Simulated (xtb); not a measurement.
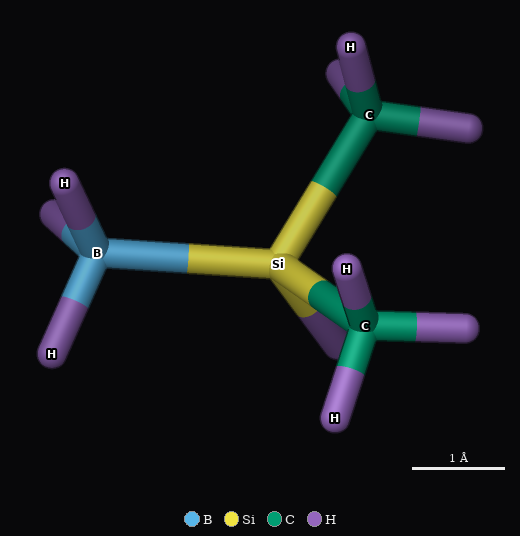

Fig. 1: The structure as given in the input (stick view, seen at a tilt). Bond lengths as drawn: B–H 1.22 Å, B–Si 1.98 Å, C–H 1.09 Å, C–Si 1.94 Å and H–Si 1.52 Å.

Run report: C₂H₁₀BSi (charge −1), geometry relaxation (part 1 of 4)

C₂H₁₀BSi, charge −1, SMILES [BH3-][SiH](C)C, computed with GFN2-xTB (xtb 6.7.1).

The geometry comes from this level: GFN2-xTB.

Input (input.xyz)
```
14
start
B     -0.925580     1.289670    -1.248270
Si    -0.406670     0.075590     0.224480
C      1.188550     0.511210     1.235120
C     -0.035730    -1.773660    -0.220210
H     -1.956950     0.900070    -1.781760
H     -1.127160     2.420420    -0.823220
H     -0.057440     1.356570    -2.107060
H     -1.349730    -0.161550     1.390930
H      2.058220     0.561250     0.582320
H      1.413100    -0.208810     2.021180
H      1.087370     1.487580     1.704620
H     -0.908240    -2.238360    -0.674970
H      0.774080    -1.841790    -0.944320
H      0.246200    -2.378180     0.641160
```

File .CHRG
```
-1
```

File .UHF
```
0
```

Hardware: 1 thread of Intel Xeon @ 2.90GHz (Ice Lake), 360 GiB of memory available, shared host.

Run as:
```bash
xtb input.xyz --gfn 2 --ohess vtight --parallel 1 > out.txt
```

Output
```
* xtb version 6.7.1
   ID    Z sym.   atoms
    1    5 B      1
    2   14 Si     2
    3    6 C      3, 4
    4    1 H      5-14

           -------------------------------------------------
          |                Calculation Setup                |
           -------------------------------------------------

          program call               : xtb input.xyz --gfn 2 --ohess vtight --parallel 1
          coordinate file            : input.xyz
          omp threads                :                     1

           -------------------------------------------------
          |                 G F N 2 - x T B                 |
           -------------------------------------------------

      * Hamiltonian:
        H0-scaling (s, p, d)           1.850000    2.230000    2.230000
        zeta-weighting                 0.500000
      * Dispersion:
        s8                             2.700000
        a1                             0.520000
        a2                             5.000000
        s9                             5.000000
      * Repulsion:
        kExp                           1.500000    1.000000
        rExp                           1.000000
      * Coulomb:
        alpha                          2.000000
        third order                    shell-resolved
        anisotropic                    true
        a3                             3.000000
        a5                             4.000000
        cn-shift                       1.200000
        cn-exp                         4.000000
        max-rad                        5.000000

          ...................................................
          :                      SETUP                      :
          :.................................................:
          :  # basis functions                  32          :
          :  # atomic orbitals                  31          :
          :  # shells                           19          :
          :  # electrons                        26          :
          :  max. iterations                   250          :
          :  Hamiltonian                  GFN2-xTB          :
          :  restarted?                      false          :
          :  GBSA solvation                  false          :
          :  PC potential                    false          :
          :  electronic temp.          300.0000000     K    :
          :  accuracy                    1.0000000          :
          :  -> integral cutoff          0.2500000E+02      :
          :  -> integral neglect         0.1000000E-07      :
          :  -> SCF convergence          0.1000000E-05 Eh   :
          :  -> wf. convergence          0.1000000E-03 e    :
          :  Broyden damping             0.4000000          :
          :  net charge                         -1          :
          :  unpaired electrons                  0          :
          ...................................................

 iter      E             dE          RMSdq      gap      omega  full diag
   1    -12.4412321 -0.124412E+02  0.729E+00    4.85       0.0  T
   2    -12.6592638 -0.218032E+00  0.436E+00    5.48       1.0  T
   3    -12.6649417 -0.567782E-02  0.278E+00    4.87       1.0  T
   4    -12.6684024 -0.346077E-02  0.121E+00    5.15       1.0  T
   5    -12.6753621 -0.695967E-02  0.860E-01    4.81       1.0  T
   6    -12.6764886 -0.112652E-02  0.599E-01    4.89       1.0  T
   7    -12.6770614 -0.572736E-03  0.247E-01    4.90       1.0  T
   8    -12.6771708 -0.109385E-03  0.900E-02    4.93       1.0  T
   9    -12.6771896 -0.188011E-04  0.320E-02    4.93       1.0  T
  10    -12.6771761  0.134061E-04  0.440E-02    4.92       1.0  T
  11    -12.6771894 -0.132762E-04  0.693E-03    4.93       3.9  T
  12    -12.6771899 -0.443518E-06  0.185E-03    4.93      14.4  T
  13    -12.6771899 -0.494348E-07  0.582E-04    4.93      45.9  T
  14    -12.6771899 -0.267062E-08  0.711E-05    4.93     375.8  T

   *** convergence criteria satisfied after 14 iterations ***

         #    Occupation            Energy/Eh            Energy/eV
      -------------------------------------------------------------
         1        2.0000           -0.5082336             -13.8297
       ...           ...                  ...                  ...
         7        2.0000           -0.2975329              -8.0963
         8        2.0000           -0.2618781              -7.1261
         9        2.0000           -0.2220812              -6.0431
        10        2.0000           -0.2108602              -5.7378
        11        2.0000           -0.1823078              -4.9608
        12        2.0000           -0.1818769              -4.9491
        13        2.0000           -0.1459891              -3.9726 (HOMO)
        14                          0.0351844               0.9574 (LUMO)
        15                          0.0412104               1.1214
        16                          0.1092989               2.9742
        17                          0.1459615               3.9718
        18                          0.1721857               4.6854
       ...                                ...                  ...
        31                          0.8743464              23.7922
      -------------------------------------------------------------
                  HL-Gap            0.1811736 Eh            4.9300 eV
             Fermi-level           -0.0554024 Eh           -1.5076 eV

 SCC (total)                   0 d,  0 h,  0 min,  0.016 sec
 SCC setup                      ...        0 min,  0.000 sec (  1.331%)
 Dispersion                     ...        0 min,  0.000 sec (  1.103%)
 classical contributions        ...        0 min,  0.000 sec (  0.526%)
 integral evaluation            ...        0 min,  0.002 sec ( 12.296%)
 iterations                     ...        0 min,  0.008 sec ( 53.101%)
 molecular gradient             ...        0 min,  0.005 sec ( 30.139%)
 printout                       ...        0 min,  0.000 sec (  1.330%)

         :::::::::::::::::::::::::::::::::::::::::::::::::::::
         ::                     SUMMARY                     ::
         :::::::::::::::::::::::::::::::::::::::::::::::::::::
         :: total energy             -12.520372175405 Eh    ::
         :: gradient norm              0.000347342498 Eh/a0 ::
         :: HOMO-LUMO gap              4.929984216895 eV    ::
         ::.................................................::
         :: SCC energy               -12.677167771014 Eh    ::
         :: -> isotropic ES            0.149185584442 Eh    ::
         :: -> anisotropic ES          0.022385162470 Eh    ::
         :: -> anisotropic XC          0.003687781124 Eh    ::
         :: -> dispersion             -0.010429856802 Eh    ::
         :: repulsion energy           0.156795595609 Eh    ::
         :: add. restraining           0.000000000000 Eh    ::
         :: total charge              -1.000000000000 e     ::
         :::::::::::::::::::::::::::::::::::::::::::::::::::::

      -----------------------------------------------------------
     |                   =====================                   |
     |                        A N C O P T                        |
     |                   =====================                   |
     |               Approximate Normal Coordinate               |
     |                Rational Function Optimizer                |
      -----------------------------------------------------------
      -----------------------------------------------------------
     |                   =====================                   |
     |                        A N C O P T                        |
     |                   =====================                   |
     |               Approximate Normal Coordinate               |
     |                Rational Function Optimizer                |
      -----------------------------------------------------------

          ...................................................
          :                      SETUP                      :
          :.................................................:
          :   optimization level         verytight          :
          :   max. optcycles                   280          :
          :   ANC micro-cycles                  20          :
          :   degrees of freedom                36          :
          :.................................................:
          :   RF solver                   davidson          :
          :   write xtbopt.log                true          :
          :   linear?                        false          :
          :   energy convergence         0.1000000E-06 Eh   :
          :   grad. convergence          0.2000000E-03 Eh/α :
          :   maxmium RF displ.          1.0000000          :
          :   Hlow (freq-cutoff)         0.1000000E-01      :
          :   Hmax (freq-cutoff)         5.0000000          :
          :   S6 in model hess.         20.0000000          :
          ...................................................

generating ANC from exact Hessian ...
Using Lindh-Hessian (1995)
 Shifting diagonal of input Hessian by    9.4415116635765683E-003
 Lowest  eigenvalues of input Hessian
    0.000000    0.000000    0.000000    0.000000    0.000000    0.000000
    0.010000    0.011487    0.012064    0.013010    0.013018    0.013447
    0.018113    0.019304    0.022511    0.024069    0.031404    0.038257
 Highest eigenvalues
    0.868468    0.879343    1.066275    1.068992    1.071592    1.076201

........................................................................
.............................. CYCLE    1 ..............................
........................................................................

 iter      E             dE          RMSdq      gap      omega  full diag
   1    -12.6771899 -0.126772E+02  0.352E-05    4.93       0.0  T
   2    -12.6771899 -0.620481E-11  0.226E-05    4.93    1184.0  T
   3    -12.6771899 -0.277289E-11  0.813E-06    4.93    3288.0  T
     SCC iter.                  ...        0 min,  0.003 sec
     gradient                   ...        0 min,  0.005 sec
 * total energy  :   -12.5203722 Eh     change       -0.5540457E-11 Eh
   gradient norm :     0.0003472 Eh/α   predicted     0.0000000E+00 (-100.00%)
   displ. norm   :     0.0117893 α      lambda       -0.1107644E-05
   maximum displ.:     0.0075862 α      in ANC's #5, #3, #6, ...

........................................................................
.............................. CYCLE    2 ..............................
........................................................................

 iter      E             dE          RMSdq      gap      omega  full diag
   1    -12.6772419 -0.126772E+02  0.107E-02    4.93       0.0  T
   2    -12.6772419 -0.934972E-08  0.671E-03    4.93       4.0  T
   3    -12.6772419  0.886594E-08  0.225E-03    4.93      11.9  T
   4    -12.6772419 -0.124187E-07  0.121E-03    4.93      22.2  T
   5    -12.6772419  0.730440E-09  0.856E-04    4.93      31.2  T
   6    -12.6772419 -0.104394E-08  0.249E-04    4.93     107.1  T
     SCC iter.                  ...        0 min,  0.004 sec
     gradient                   ...        0 min,  0.005 sec
 * total energy  :   -12.5203731 Eh     change       -0.9556857E-06 Eh
   gradient norm :     0.0002369 Eh/α   predicted    -0.5523505E-06 ( -42.20%)
   displ. norm   :     0.0268171 α      lambda       -0.1702622E-05
   maximum displ.:     0.0188786 α      in ANC's #5, #3, #6, ...

........................................................................
.............................. CYCLE    3 ..............................
........................................................................

 iter      E             dE          RMSdq      gap      omega  full diag
   1    -12.6773133 -0.126773E+02  0.105E-02    4.93       0.0  T
   2    -12.6773133 -0.159840E-07  0.646E-03    4.93       4.1  T
   3    -12.6773133  0.862978E-08  0.206E-03    4.93      13.0  T
   4    -12.6773133 -0.122767E-07  0.883E-04    4.93      30.3  T
   5    -12.6773133  0.248848E-09  0.618E-04    4.93      43.2  T
     SCC iter.                  ...        0 min,  0.004 sec
     gradient                   ...        0 min,  0.004 sec
 * total energy  :   -12.5203750 Eh     change       -0.1847795E-05 Eh
   gradient norm :     0.0004574 Eh/α   predicted    -0.8513783E-06 ( -53.92%)
   displ. norm   :     0.0308045 α      lambda       -0.1522499E-05
   maximum displ.:     0.0213495 α      in ANC's #5, #3, #6, ...

........................................................................
.............................. CYCLE    4 ..............................
........................................................................

 iter      E             dE          RMSdq      gap      omega  full diag
   1    -12.6772780 -0.126773E+02  0.117E-02    4.93       0.0  T
   2    -12.6772780 -0.445088E-08  0.745E-03    4.93       3.6  T
   3    -12.6772780  0.286139E-09  0.129E-03    4.93      20.8  T
   4    -12.6772780 -0.263563E-08  0.797E-04    4.93      33.5  T
   5    -12.6772780 -0.167589E-09  0.375E-04    4.93      71.3  T
     SCC iter.                  ...        0 min,  0.004 sec
     gradient                   ...        0 min,  0.004 sec
 * total energy  :   -12.5203768 Eh     change       -0.1857936E-05 Eh
   gradient norm :     0.0004054 Eh/α   predicted    -0.7633454E-06 ( -58.91%)
   displ. norm   :     0.0381294 α      lambda       -0.1580391E-05
   maximum displ.:     0.0264006 α      in ANC's #5, #6, #3, ...

........................................................................
.............................. CYCLE    5 ..............................
........................................................................

 iter      E             dE          RMSdq      gap      omega  full diag
   1    -12.6772128 -0.126772E+02  0.147E-02    4.93       0.0  T
   2    -12.6772129 -0.100259E-07  0.952E-03    4.93       2.8  T
   3    -12.6772129 -0.273012E-08  0.168E-03    4.93      15.9  T
   4    -12.6772129  0.691722E-09  0.109E-03    4.93      24.5  T
   5    -12.6772129 -0.168276E-08  0.477E-04    4.93      56.1  T
   6    -12.6772129 -0.264501E-09  0.187E-04    4.93     143.3  T
     SCC iter.                  ...        0 min,  0.004 sec
     gradient                   ...        0 min,  0.004 sec
 * total energy  :   -12.5203784 Eh     change       -0.1527152E-05 Eh
   gradient norm :     0.0001916 Eh/α   predicted    -0.7916950E-06 ( -48.16%)
   displ. norm   :     0.0235404 α      lambda       -0.7740136E-06
   maximum displ.:     0.0179370 α      in ANC's #5, #6, #3, ...

........................................................................
.............................. CYCLE    6 ..............................
........................................................................

 iter      E             dE          RMSdq      gap      omega  full diag
   1    -12.6772217 -0.126772E+02  0.103E-02    4.93       0.0  T
   2    -12.6772218 -0.485359E-08  0.635E-03    4.93       4.2  T
   3    -12.6772218 -0.110454E-08  0.115E-03    4.93      23.3  T
   4    -12.6772218 -0.473024E-09  0.821E-04    4.93      32.6  T
   5    -12.6772218  0.121327E-09  0.402E-04    4.93      66.4  T
     SCC iter.                  ...        0 min,  0.003 sec
     gradient                   ...        0 min,  0.004 sec
 * total energy  :   -12.5203790 Eh     change       -0.6485041E-06 Eh
   gradient norm :     0.0002162 Eh/α   predicted    -0.3875894E-06 ( -40.23%)
   displ. norm   :     0.0091520 α      lambda       -0.2918463E-06
   maximum displ.:     0.0077370 α      in ANC's #5, #6, #1, ...
```

Time and hardware: the xtb run behind this (14 atoms in its input) needed 1.2 s of wall time on one thread of Intel Xeon Platinum 8375C (Ice Lake). The machine was shared with other jobs, which can slow a run.
